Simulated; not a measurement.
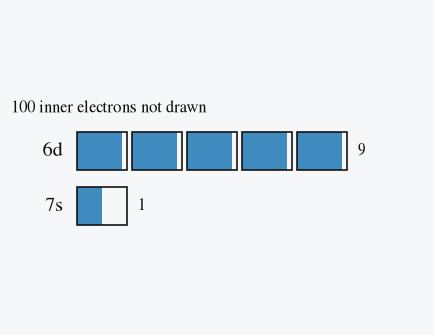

Figure 1. The outer shells as the input fills them: a box for each of the 2l + 1 orbitals, shaded by the share of the shell that is filled, with the electron count at the right.

**Atomic calculation, with input and output: Ds**

Ds, configuration [Rn] 5f14 6d9 7s1. Level asked for: scalar-relativistic Kohn-Sham, SCAN, spin-polarised, spherical densities, finite nucleus (a radial solver).

## The input
```
Z 110
configuration [Rn] 5f14 6d9 7s1
relativity scalar-relativistic
functional scan,scan
spin polarised
nucleus finite rms 6.0522 fm
c 137.035999084
max_iterations 8
```

Energies in input and log are in hartree, lengths in bohr (the nuclear radius in fm).

Hardware: 1 thread of Arm Neoverse V2, 23 GiB of memory available, shared host.

The run was one of a batch that the task file lists, launched with:
```bash
python <driver script> task.json out
```

## The program's output
```
1s      1   1.0000       -6728.58555720
2s      1   1.0000       -1358.97634827
2p      1   3.0000       -1034.20908227
3s      1   1.0000        -362.82779409
3p      1   3.0000        -275.74722711
3d      1   5.0000        -220.61377791
4s      1   1.0000        -102.67612170
4p      1   3.0000         -74.43698154
4d      1   5.0000         -53.35322079
4f      1   7.0000         -33.52433833
5s      1   1.0000         -25.94642994
5p      1   3.0000         -16.65410585
5d      1   5.0000          -9.03520986
5f      1   7.0000          -2.06025862
6s      1   1.0000          -4.31011866
6p      1   3.0000          -1.94094922
6d      1   5.0000          -0.22724967
7s      1   1.0000          -0.31298465
1s      2   1.0000       -6728.58463693
2s      2   1.0000       -1358.97526510
2p      2   3.0000       -1034.20789578
3s      2   1.0000        -362.82729738
3p      2   3.0000        -275.74667327
3d      2   5.0000        -220.61278001
4s      2   1.0000        -102.67467880
4p      2   3.0000         -74.43584348
4d      2   5.0000         -53.35167570
4f      2   7.0000         -33.52263243
5s      2   1.0000         -25.94425189
5p      2   3.0000         -16.65290020
5d      2   5.0000          -9.03317176
5f      2   7.0000          -2.05436699
6s      2   1.0000          -4.29803926
6p      2   3.0000          -1.92453655
6d      2   4.0000          -0.20117242
7s      2   0.0000          -0.86164785
Etot -44681.0141694035
Ekin 58220.46963440141
Encl -118266.71099054953
Eh 16025.523835211643
Exc -660.2966484670146
err 0.0006602196627447767
it 8
```

## What the run reported

| quantity | value |
| --- | --- |
| outcome | not converged |
| total energy | −44681.0142 hartree |
| kinetic energy | 58220.4696 hartree |
| electron–nucleus energy | −118266.7110 hartree |
| Hartree energy | 16025.5238 hartree |
| exchange–correlation energy | −660.296648 hartree |
| SCF iterations | 8 |

## Diagnosis

A numerical setting was moved from its usual value: maxit = maxit. The run did not meet its convergence test in 8 iterations, so its last values are not results.

The run behind this lasted 0.23 s of wall time on one thread of Arm Neoverse V2. The machine was shared with other jobs.
